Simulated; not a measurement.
# Work function of Sc/Ir(111)

A slab of Sc/Ir(111) between vacuum on both sides (PBE-D3(BJ), 7 × 7 k-points in the plane). The curve is the electrostatic potential energy of an electron, averaged over planes parallel to the surface; zero is the Fermi level.

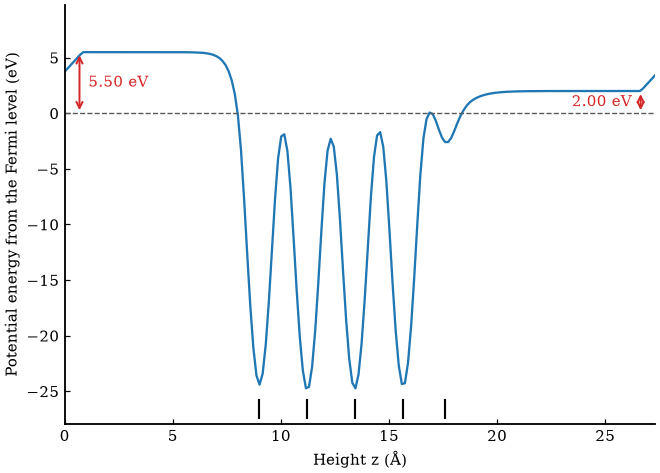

Away from the slab the potential is flat, and its height above the Fermi level is the work function: 2.00 eV on the upper face and 5.50 eV on the lower one. The difference of 3.50 eV is the step that the slab's dipole makes between its two sides. The kink at the cell's edge is the counter-step of the dipole correction. The ticks at the foot mark the five atomic layers, the adsorbate among them, 8.6 Å from the first to the last. There is one Sc atom to 25.5 Å² of surface. Sc sits on the upper face alone, in fcc hollows; whether it would rather sit elsewhere isn't told here. The lower face is bare. Near the atoms the curve depends on how their cores are smoothed; only its flat parts count here. With so few layers the work function can still change by about a tenth of an eV as the slab grows.

Unless a measurement is named, the values are calculated.

Run time: 4.6 min on 4 threads of Arm Neoverse V2, shared host (relaxation of atoms and DOS, PBE-D3(BJ), ScIr16, 17 atoms, k-mesh 7×7×1, cutoff 420 eV).
